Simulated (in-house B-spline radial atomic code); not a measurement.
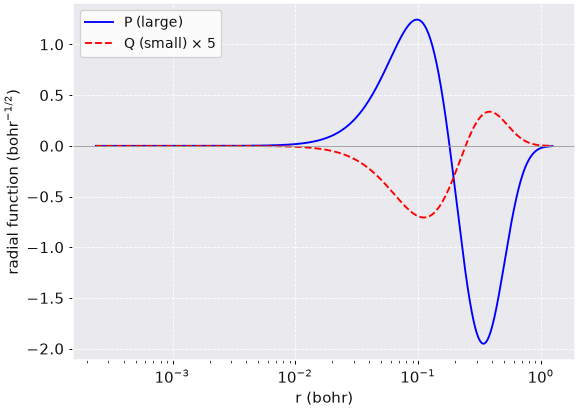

System: the Po⁴⁷⁺ ion, configuration [Kr] 4d1 (open shells shared over both j by 2j + 1). Computed with an in-house B-spline radial code: Dirac-Hartree-Fock, average of configuration, Fermi nucleus, basis-set limit.

```
Z = 84
electrons = 37.0
configuration = [Kr] 4d1
hamiltonian = dirac
method = hf
spin_polarised = False
nucleus = fermi
rms_radius = 5.5628
mass_number = 209
atomic_mass = 208.982430361
speed_of_light = 137.035999084
```

The plot shows the large and small radial components of one occupied spinor.

Q: Which spinor (n, l, j) is it?

Answer: It is 4d5/2. The spinor has κ = −3: the large component has l = 2 and 1 radial node (r = 0.180 bohr), the small one has l = 3. The small component carries 0.30 % of the norm; ⟨r⟩ = 0.348 bohr and the eigenvalue is −2444 eV. The nodes of P give n − l − 1 and its extent picks the shell; Q has as many nodes as P for κ < 0 and one more for κ > 0.

Time and hardware: a run of the calculation behind this needed 0.63 s on one thread (processor not recorded).
